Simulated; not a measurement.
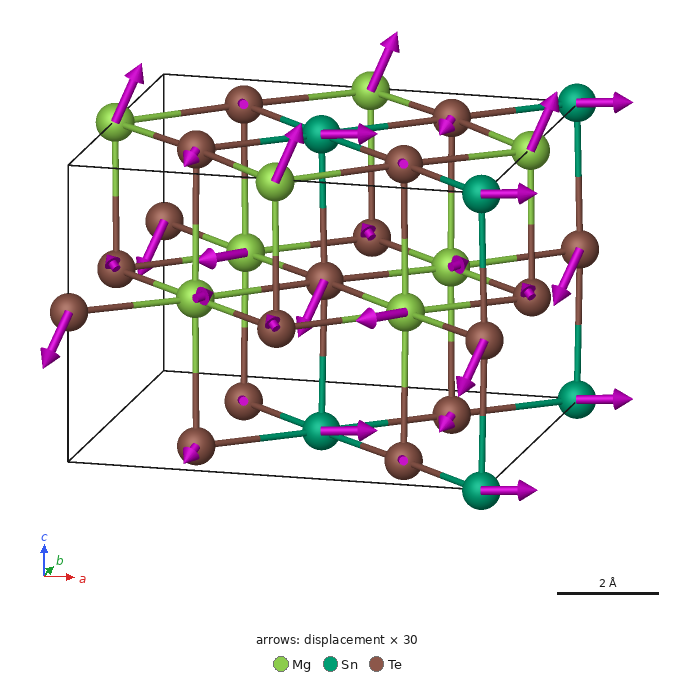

A relaxation of crystalline Mg3SnTe4 (built on the Mg3NiO4-221 type type). The starting structure is drawn; purple arrows show the displacements (the part carried along by the change of the cell is left out), magnified 30 times.

The picture is a ball-and-stick view of the larger cell on standard axes (2 times the calculation's cell), seen slightly off an axis.

Case: shaken.

Level of theory: DFT, PBEsol, plane waves, PAW. (plane-wave cutoff 420 eV; k-point mesh 4 × 4 × 4; occupations fermi dirac; smearing width 0.05 eV; no spin polarisation; cell and atoms relaxed; force threshold 0.01 eV/Å; at most 120 steps)

> What happened in the run?

After 3 accepted moves (4 points after the start) the energy has fallen by 2.7 meV per atom. Largest force component: 0.14 eV/Å at the start, 0.0023 eV/Å at the end. The pressure goes from 0.51 to 0.00 GPa. At 1 point the geometry stayed and the basis and grid were re-selected for the new cell (energy shift of less than 0.05 meV per atom at most each time). A Mg atom moves most relative to the cell: 0.043 Å roughly along [1 0 3]. Largest moves by element: Mg 0.043 Å, Te 0.042 Å, Sn 0.038 Å. Cell: a 8.488 → 8.531 Å (+0.5 %), b 8.494 → 8.531 Å (+0.4 %), c 6.036 → 6.033 Å (−0.1 %), β 90.9° → 90.0°, γ 90.7° → 90.0°. Volume +0.9 %. Among the contacts that change: Mg–Te 2.943 → 3.014 Å, Sn–Te 2.944 → 3.014 Å, Sn–Te 3.079 → 3.018 Å, Sn–Te 3.056 → 3.017 Å. Bond angles that change, for instance: Mg–Te–Mg 87.4° → 89.9°, Te–Mg–Te 177.5° → 179.8°, Mg–Te–Mg 177.5° → 179.8°. Within 0.06 Å the space group is P1 at the start and Pm-3m at the end; at a tighter tolerance small leftover displacements or strains of the cell lower it. The run took 70 s on 4 threads of Arm Neoverse V1 (shared host), peak memory 0.84 GiB.
